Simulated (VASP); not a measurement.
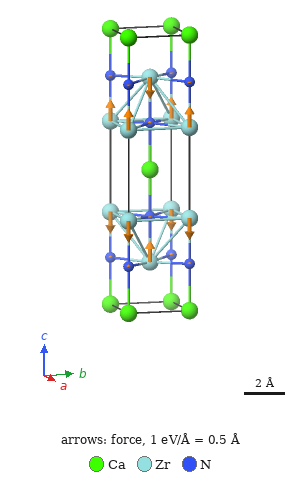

Starting geometry of crystalline CaZr2N2 (a generated structure, set up in I4/mmm) with the computed forces as orange arrows. The picture is a ball-and-stick view of the conventional cell (2 times the calculation's cell), seen slightly off an axis. Lengths and directions refer to the drawn axes.

The run lets cell and atoms move.

These are results of Kohn-Sham DFT of a periodic cell, PBE, VASP PAW PBE potentials, recommended in VASP 6.6.1, not measurements.

Input
```
PREC = Normal ; ENCUT = 520
EDIFF = 1E-4 ; ISMEAR = 0
SIGMA = 0.15 ; LREAL = F
LASPH = T ; NELM = 60
ALGO = Fast ; ISIF = 3
LWAVE = F ; LCHARG = F
GGA = PE ; IBRION = 2
NSW = 24 ; EDIFFG = -0.08
KPAR = 2
```

Command:
```bash
cat potpaw_PBE.64/Ca_sv/POTCAR potpaw_PBE.64/Zr_sv/POTCAR potpaw_PBE.64/N/POTCAR > POTCAR
mpirun -np 2 vasp_std > vasp.out
```

Q: Is this structure relaxed? If not, where do the atoms go?

A: It isn't relaxed: the largest force vector, on Zr atoms, is 2.26 eV/Å. The atoms end up moving mostly along the starting forces (cosine between the two patterns 0.99). The largest moves relative to the cell, 0.18 Å, are those of Zr atoms. By element the largest moves are Zr 0.18 Å, N 0.04 Å. Ca stays in place. Cell: a = b 3.240 → 3.273 Å (+1.0 %), c 14.200 → 14.840 Å (+4.5 %). Volume +6.7 %. Near-neighbour distances that change, for instance: Ca–Zr 3.277 → 3.503 Å, Zr–Zr 3.328 → 3.167 Å, Ca–N 2.414 → 2.567 Å, N–Zr 2.343 → 2.224 Å. Bond angles that change, for instance: Zr–N–Zr 91.8° → 88.4°, Ca–N–Zr 88.2° → 91.6°. The space group stays I4/mmm (No. 139). Over 12 geometry steps the energy falls by 90.7 meV per atom. Largest force component: 2.3 eV/Å at the start, 0.067 eV/Å at the end. The pressure goes from 3.54 to −0.59 GPa. It ran on 2 threads of Intel(R) Xeon(R) 6975P-C (Granite Rapids), on a shared host.

Run time: the PBE cell relaxation behind this (5 atoms in its input) took 4 min of wall time on 2 MPI ranks of Intel Xeon 6975P-C (Granite Rapids). The machine was shared with other jobs, which can slow a run.
